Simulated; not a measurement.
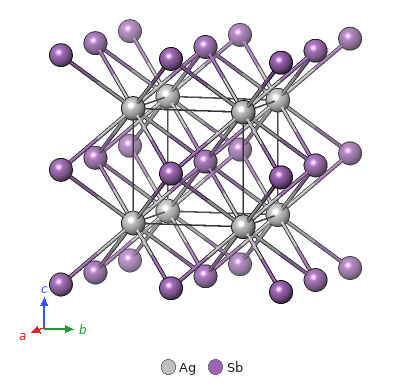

We look at a ball-and-stick model of the crystal slightly off an axis. The frame is the conventional unit cell; atoms at its boundary are shown with their periodic copies. Bonded neighbours in the next cells are drawn too. Cell: a = 3.69 Å, b = 3.69 Å, c = 3.69 Å, α = 90.00°, β = 90.00°, γ = 90.00°.

The geometry is that of a generated cell, made by putting these elements into a known structure type (the compound may or may not exist in this form), without relaxation. It was the input of a calculation with the program.

> Describe the crystal.

It has the composition AgSb. The lattice is primitive cubic and the space group Pm-3m (No. 221). Among the common structure types it is caesium chloride (CsCl, B2) type. It has 2 atoms to the cell (1 Ag, 1 Sb). Around each Ag lie eight Sb in a cubic arrangement at about 3.2 Å. Sb is coordinated by eight Ag in a cubic arrangement at about 3.2 Å. The bonds build a three-dimensional framework.

Theory: DFT, PAW plane waves, PBE, spin-orbit. Numerical settings: E_cut = 420 eV, the zone sampled with 9×9×9 points, Fermi-Dirac smearing of 0.12 eV, no moments seeded, so the run stays non-magnetic, spinor wavefunctions.

> What does the calculation say: metal or gapped?

A metal: bands cross the Fermi level.

> What are the atomic charges by Bader's partition?

Ag -0.04 e; Sb +0.04 e.

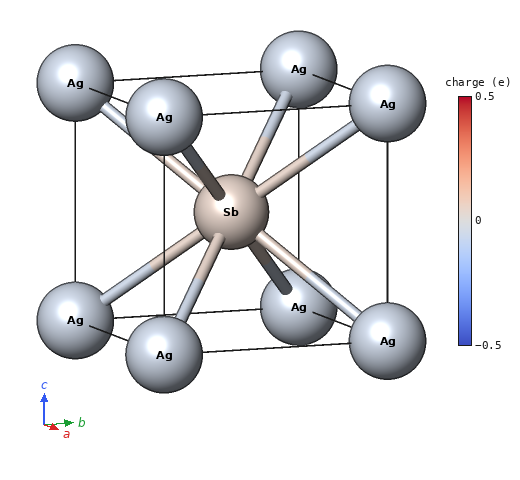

The atoms coloured by those charges. The run's cell of 2 atoms is drawn.

> Can this geometry be taken as optimised?

No. All forces vanish to within 0.01 eV/Å. The pressure is -4.7 GPa, so the cell would contract.

Run time: the run behind this (2 atoms in its input) took 26 s of wall time on 2 threads (processor not recorded). The program was a development build.
